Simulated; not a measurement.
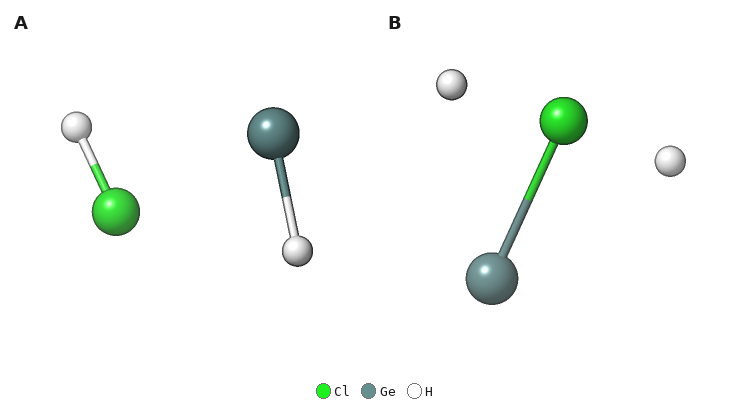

2 stationary structures of one formula. The species is neutral and a spin doublet. Geometries: PBE-D4/def2-SVP. Electronic energies: PBE-D4/def2-SVP, without zero-point energy. No frequency run is at hand to confirm each as a minimum.

Question: Which structure is the most stable?

Answer: A is lowest; B lies 74.2 kcal/mol above it.

The determinant isn't a pure spin state (⟨S²⟩ up to 1.07).

Timing: of two timed runs behind this (inputs of 4 atoms), the shorter took 9 s of wall time and the longer 40 s, on 2 threads of Arm Neoverse V2. The hosts were shared, and the program was a development build.
